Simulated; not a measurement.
```yaml
atoms:
  - { symbol: Si, position_ang: [-1.6311, 0.7506, 0.0193] }
  - { symbol: Si, position_ang: [2.2331, -0.7584, -1.3566] }
  - { symbol: F, position_ang: [-3.1712, 1.1224, 0.0215] }
  - { symbol: F, position_ang: [-1.0811, 1.2713, -1.3723] }
  - { symbol: C, position_ang: [-0.7366, 1.4566, 1.4443] }
  - { symbol: H, position_ang: [-0.1625, -1.5573, 0.8339] }
  - { symbol: O, position_ang: [-1.4964, -0.8863, 0.0566] }
  - { symbol: H, position_ang: [1.8685, 0.3910, -0.4916] }
  - { symbol: F, position_ang: [0.6420, -1.7974, 1.2577] }
  - { symbol: H, position_ang: [2.8955, -0.2378, -2.5815] }
  - { symbol: H, position_ang: [3.1594, -1.6670, -0.6421] }
  - { symbol: H, position_ang: [1.0048, -1.4890, -1.7590] }
  - { symbol: H, position_ang: [-1.1964, 1.1342, 2.3807] }
  - { symbol: H, position_ang: [-0.7564, 2.5474, 1.4057] }
  - { symbol: H, position_ang: [0.3032, 1.1240, 1.4411] }
  - { symbol: H, position_ang: [-1.8749, -1.4043, -0.6577] }
```

The product side of a reaction path; geometry: PBE0-D4/def2-TZVP.

These are results of RKS PBE0-D4/def2-TZVPP, not measurements.

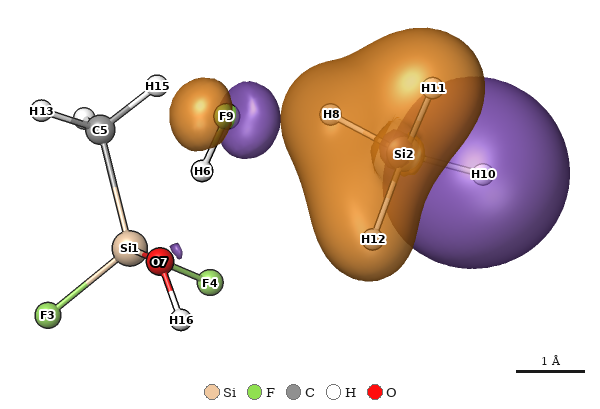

CH4F2OSi···SiH4···HF. The HOMO at ±0.08 Å⁻³ᐟ² (orange and purple are the two phases), seen at a tilt.

**What is the character of this orbital?**

By Hirshfeld shares it lies mainly on Si2 (about 40 %), H10 (about 40 %) and H11 (about 10 %). Its energy is −9.56 eV.

Cost: the PBE0-D4/def2-TZVPP run behind this (16 atoms in its input) needed 2.3 s of wall time on one NVIDIA H100 GPU, with 4 threads of AMD EPYC 7R13. Launch command: `dft run in.yaml --threads 4 --pin off --events-out ev --progress --plain --max-ram 46080MiB --backend cuda --devices 0, --max-vram 37GiB`. The host and GPU were shared, and the program was a development build.
